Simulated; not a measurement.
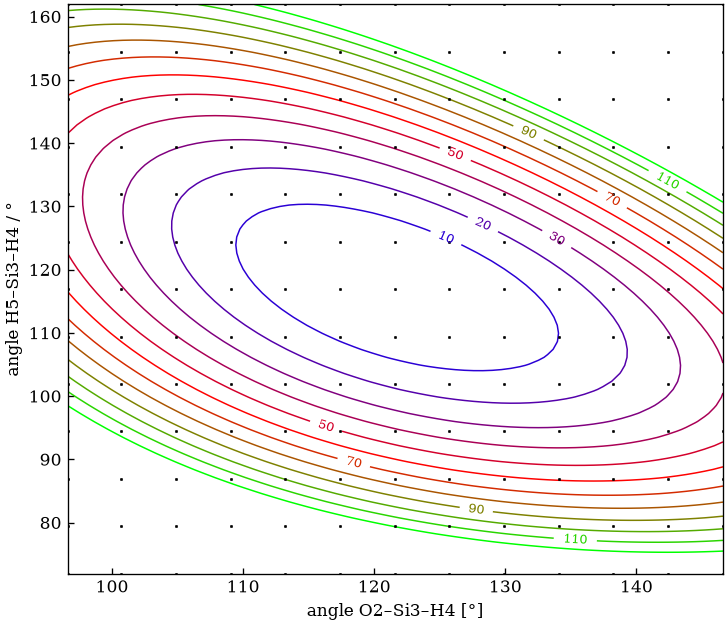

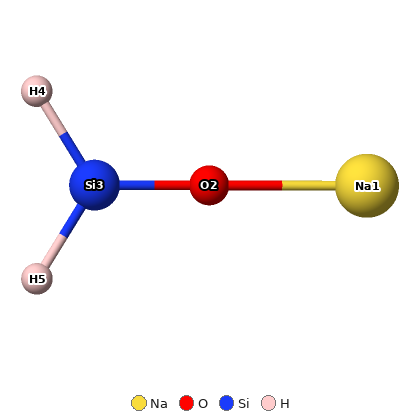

Energy landscape of H2NaOSi, SMILES [Na][O][SiH2+], charge +1. The first coordinate is: angle O2–Si3–H4; the second: angle H5–Si3–H4. Nothing is relaxed (all other coordinates rigid). The grid has 13 × 13 points; 163 points were computed and 6 follow by symmetry. All energies are given in kJ/mol relative to the relaxed molecule at the same level. These are results of an electronic-structure code, RKS CAM-B3LYP-D4/def2-TZVP, not measurements.

Drawn: contour lines labelled in kJ/mol (none above 120), dots at the grid points. Between grid points the surface is interpolated. The second picture is the structure at the lowest point.

Q: What does the map say about the system?

A: The lowest grid point is at angle O2–Si3–H4 = 121.6°, angle H5–Si3–H4 = 116.9°, 0 kJ/mol from the relaxed molecule at the same level. No other kind of well shows on this grid. The highest grid point, angle O2–Si3–H4 = 146.6°, angle H5–Si3–H4 = 161.9°, lies 358 kJ/mol above the lowest. Round the minimum the valley is somewhat tilted: raising angle O2–Si3–H4 shifts the best value of angle H5–Si3–H4 downwards (coupling k₁₂/√(k₁₁k₂₂) about 0.5).

Each point was launched as `dft run input.yaml --threads 1 --pin off --max-ram 2560MiB --backend cpu --events-out ev --progress --plain --runs-dir out`. The whole map (163 points run) took 8.5 min on 1 thread of Intel(R) Xeon(R) Platinum 8488C (Sapphire Rapids), with other jobs on the host.
